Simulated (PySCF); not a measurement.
## Electronic structure of C$_{4}$H$_{14}$Al$_{2}$ ((H2Al-mu-Et)2) in real space

Input

```
{"job": {"kind": "nmr", "xc": "PBE0", "basis": {"default": "pcSseg-1", "Al": "pcSseg-2"}}, "charge": 0, "multiplicity": 1}
Al    -0.821294    -1.201996    -0.217698
H     -0.070219    -2.588207    -0.031901
H     -2.380164    -1.061014    -0.491307
C     -0.384739    -0.073303     1.576134
C     -1.090499     1.044569     2.358196
Al     0.093791     1.155647    -0.113640
H      1.556898     1.695361     0.179892
H     -1.141313     2.097720    -0.450968
C      0.314307    -0.225571    -1.752808
C      1.732620    -0.775854    -1.926311
H     -0.895823    -1.015036     1.872586
H      0.641353    -0.230860     1.952630
H     -0.599881     2.025204     2.227374
H     -1.092432     0.839980     3.440324
H     -2.131522     1.165834     2.025312
H     -0.400931    -0.821186    -2.360354
H      0.214597     0.744024    -2.285464
H      1.822902    -1.787119    -1.503127
H      2.023257    -0.830897    -2.987257
H      2.471513    -0.143155    -1.412271
```

Launched as:

```sh
OMP_NUM_THREADS=1 python probes_run.py task.json out
```

Geometry: PBE0-D3(BJ)/def2-SVP.

All numbers below come from PySCF 2.14.0, PBE0/pcSseg-1 Al:pcSseg-2, SCF density, gas phase, non-relativistic.

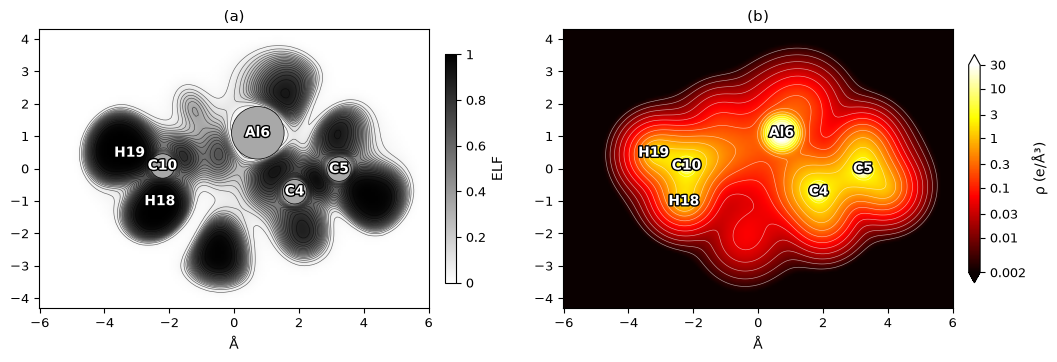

Figure 1. (a) electron localisation function; (b) total electron density on the plane of atoms C5, C4 and Al6. Grey discs cover the atomic cores in the ELF map.

What does the map show?

Atoms in the plane: C, Al and H. C–C (1.54 Å): ρ at the midpoint is about 1.6 e/Å³; the ELF peaks at about 0.95 between the atoms (a shared electron pair). C–Al (2.14 Å): the density is about 0.48 e/Å³ at the midpoint; the ELF peaks at about 0.90 between the atoms, as expected for a shared but strongly polarised pair. C–H (1.10 Å): ρ at the midpoint is about 2 e/Å³; the ELF climbs to about 1 towards the hydrogen, as it does in any bond to H; a covalent bond by its length.

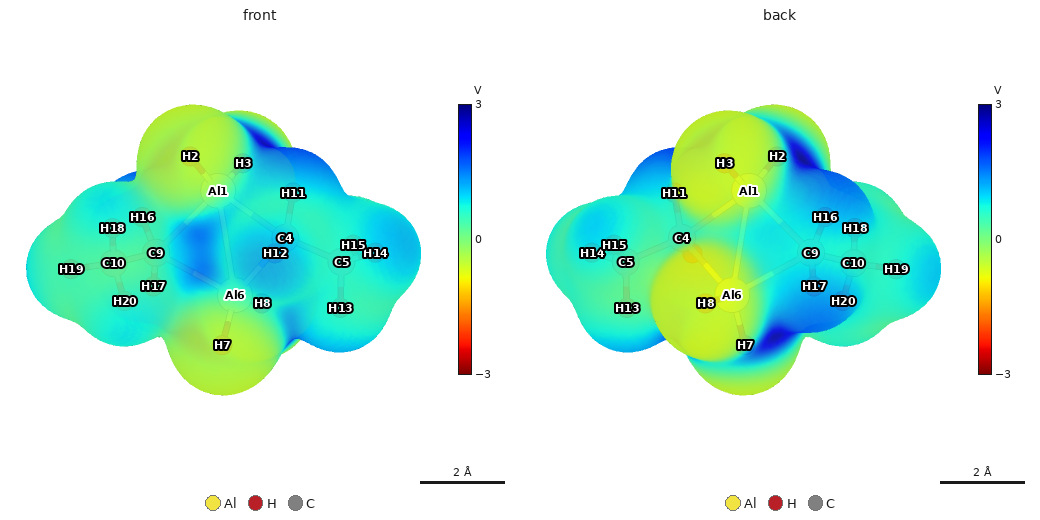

Figure 2. The electrostatic potential painted on the density surface at 0.004 e/bohr³, seen from the front and from behind; red is negative and blue positive.

Describe the electrostatic potential map.

The most negative region (about −0.8 V, or −18 kcal/mol for a unit charge) lies over H3 and H8, the most positive (about +2.5 V, or +58 kcal/mol for a unit charge) over Al1 and Al6.

What dipole moment does the calculation give?

Its dipole moment is 0.80 D.

The PBE0/pcSseg-1 Al:pcSseg-2 NMR shielding run behind this (20 atoms in its input) took 44 s of wall time on one thread of Arm Neoverse V1, with a peak memory of 1.1 GiB. The host was shared, so the time is rough.
